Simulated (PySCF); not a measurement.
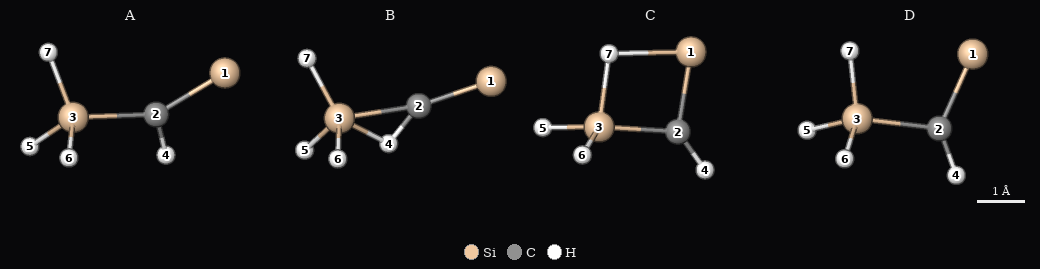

4 geometries from one relaxation of CH4Si2, in shuffled order. A ball-and-stick model, seen from a free direction.

It is one of the separated reactants of a reaction.

Theory: RKS PBE-D4/def2-SVP, density fitting in PySCF 2.14.0. 

Q: Order the frames from highest to lowest energy.

A: B, A, D, C. They are steps 0, 7, 21, 36, at +224.6 kJ/mol, +27.6 kJ/mol, +14.1 kJ/mol relative to the last. The energy falls by 224.6 kJ/mol in 36 geometry steps. The atom that moves furthest after the best rigid fit is Si1 (1.45 Å). Largest moves by element: Si 1.45 Å, H 1.36 Å, C 0.56 Å. Some distances before and after: Si1–H7 4.061 → 1.872 Å, Si3–H4 1.468 → 2.686 Å, Si1–Si3 3.385 → 2.556 Å, Si3–H7 1.487 → 1.616 Å. Bond angles that change, for instance: Si3–C2–H4 53.5° → 133.0°, Si1–C2–Si3 155.8° → 91.2°, C2–Si3–H7 112.3° → 90.6°.

Run time: the PySCF run behind this (7 atoms in its input) took 2.4 min on 2 threads of AMD EPYC 7B13. The host was shared with other jobs.
